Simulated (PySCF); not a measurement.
## Excited-state calculation, with input and output: C3H7BF2O

The run: excited-state calculation of C3H7BF2O, SMILES CCB(F)OCF. Method and program: TDDFT CAM-B3LYP/def2-SVPD, vertical, gas phase, core orbitals frozen in the response (PySCF 2.14.0).

The geometry comes from this level: GFN2-xTB. It belongs to a series of runs on one base structure; here: H on B replaced by C2H5.

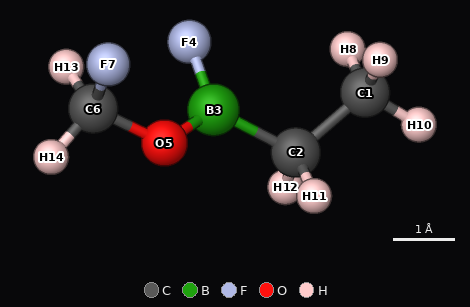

Fig. 1: The structure as given in the input (ball-and-stick view, seen at a tilt; atoms are numbered from 1 in the order of the input). Bond lengths as drawn: B–C 1.59 Å, B–F 1.34 Å, B–O 1.35 Å, C–C 1.53 Å, C–F 1.37 Å, C–H 1.09 to 1.10 Å and C–O 1.38 Å.

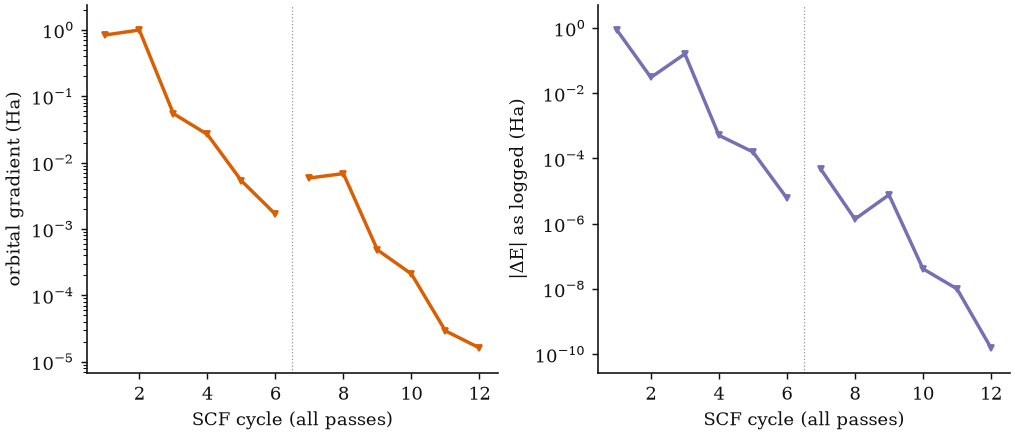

Fig. 2: Convergence of the self-consistent field: orbital gradient and size of the energy change against the SCF cycle. The dotted line marks the change from a coarse to the final integration grid. The first 6 cycles use a coarse grid, the final grid takes over at cycle 7, and the field converges after 12 cycles in all.

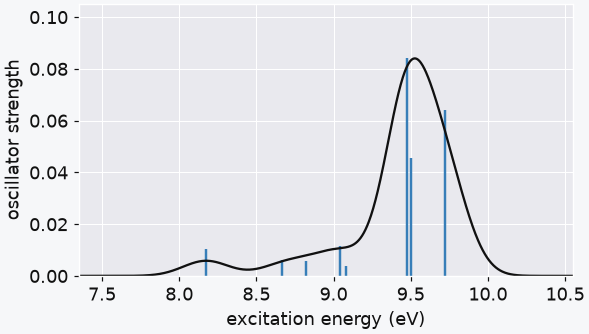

Fig. 3: Computed excitations as sticks (degenerate states added up, dark ones marked on the axis), with a Gaussian envelope of 0.35 eV full width at half maximum, scaled to the tallest. Of the 8 states the lowest lies at 8.17 eV (f = 0.010); the strongest line is at 9.48 eV, or 131 nm (f = 0.084).

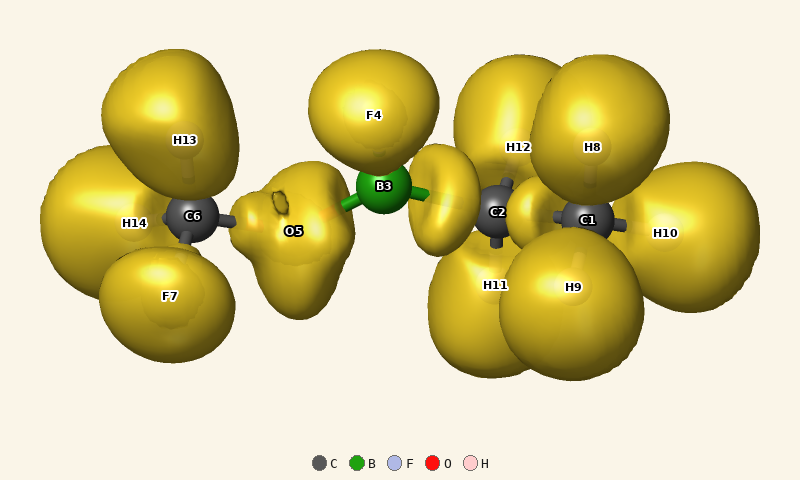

Fig. 4: Isosurface of the electron localisation function at 0.75 (yellow), seen from the side. Only the valence region is drawn (cores and ρ < 0.01 e/Å³ removed).

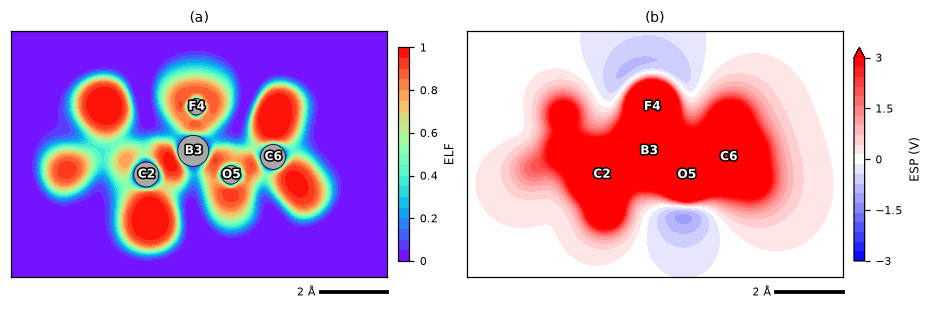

Fig. 5: (a) electron localisation function; (b) electrostatic potential on the plane of atoms C2, B3 and O5. Grey discs, where drawn, cover atomic cores. The section cuts through C, B, F and O sites. B–F (1.34 Å): the ELF peaks at about 0.90 between the atoms, which marks a polar covalent bond. B–O (1.35 Å): the ELF peaks at about 0.90 between the atoms (a polar covalent bond). C–O (1.38 Å): the ELF peaks at about 0.90 between the atoms, which marks a polar covalent bond. C–B (1.59 Å): the ELF peaks at about 1 between the atoms (a shared electron pair).

These pictures come from the run below.

### Input file
```
{"job": {"kind": "uv", "xc": "CAM-B3LYP", "basis": "def2-SVPD", "nstates": 8, "ntriplets": 3}, "charge": 0, "multiplicity": 1}
C      2.301308     0.291525     0.355531
C      1.099088    -0.499253     0.886318
B     -0.242537    -0.220086     0.088257
F     -0.231360    -0.104323    -1.244326
O     -1.425019    -0.155262     0.726062
C     -2.632183     0.125793     0.114173
F     -2.882535     1.464868     0.202595
H      2.450116     0.087916    -0.701664
H      2.136538     1.359133     0.476852
H      3.205576     0.018345     0.894137
H      0.962502    -0.290915     1.947127
H      1.329600    -1.565217     0.808303
H     -2.636974    -0.125894    -0.955885
H     -3.434799    -0.387104     0.660380
```

The first line tells a small driver script what to run in PySCF; the rest is the geometry in Å.

Run as:
```bash
OMP_NUM_THREADS=1 python <driver script> task.json out
```

### What the program printed
```
coarse grid: 11944 points
cycle   1  E = -417.7704838219  dE =  8.665e-01  |g| = 8.359e-01  |ddm| = 4.975e+00
cycle   2  E = -417.7400473554  dE =  3.044e-02  |g| = 9.925e-01  |ddm| = 1.658e+00
cycle   3  E = -417.9005128820  dE = -1.605e-01  |g| = 5.474e-02  |ddm| = 8.213e-01
cycle   4  E = -417.9010238841  dE = -5.110e-04  |g| = 2.658e-02  |ddm| = 9.679e-02
cycle   5  E = -417.9011819916  dE = -1.581e-04  |g| = 5.326e-03  |ddm| = 3.463e-02
cycle   6  E = -417.9011880260  dE = -6.034e-06  |g| = 1.669e-03  |ddm| = 7.137e-03
final grid: 116856 points
cycle   7  E = -417.9704355327  dE = -4.598e-05  |g| = 5.856e-03  |ddm| = 5.971e-02
cycle   8  E = -417.9704341582  dE =  1.375e-06  |g| = 6.820e-03  |ddm| = 1.250e-02
cycle   9  E = -417.9704418142  dE = -7.656e-06  |g| = 4.843e-04  |ddm| = 5.337e-03
cycle  10  E = -417.9704418554  dE = -4.120e-08  |g| = 2.100e-04  |ddm| = 7.571e-04
cycle  11  E = -417.9704418654  dE = -9.995e-09  |g| = 2.913e-05  |ddm| = 2.869e-04
cycle  12  E = -417.9704418656  dE = -1.546e-10  |g| = 1.614e-05  |ddm| = 4.474e-05
converged SCF energy = -417.9704418656

Static polarisability (au): isotropic 55.584, principal 48.897 51.354 66.499

Singlet excitations
state   eV       nm        f      main configurations
  1   8.1735    151.7   0.01044   H->L+1 0.59, H->L 0.23
  2   8.6639    143.1   0.00620   H->L 0.66, H->L+1 0.12, H->L+2 0.10
  3   8.8225    140.5   0.00576   H-1->L+1 0.63, H-1->L+3 0.10
  4   9.0391    137.2   0.01152   H-2->L 0.40, H-2->L+1 0.34, H-1->L 0.14
  5   9.0789    136.6   0.00399   H-1->L 0.58, H-2->L 0.13
  6   9.4753    130.8   0.08401   H-3->L+1 0.47, H-3->L 0.38
  7   9.5011    130.5   0.04565   H-2->L+1 0.33, H-2->L 0.29, H-2->L+2 0.15
  8   9.7247    127.5   0.06405   H->L+3 0.26, H-1->L+2 0.22

Triplet excitations (Tamm-Dancoff, eV): 7.4507 8.4458 8.5470
```

### Results in brief

- outcome: converged
- total energy: −417.970442 hartree
- HOMO: −10.63 eV
- LUMO: 0.89 eV
- dipole moment: 1.65 D
- mean polarisability: 55.58 a.u.
- lowest singlet excitation: 8.17 eV
- hardware: 1 CPU thread, shared host
- wall time: 46 s
- peak memory: 0.91 GiB

Hardware: one thread of Arm Neoverse V1. The machine was shared with other jobs.
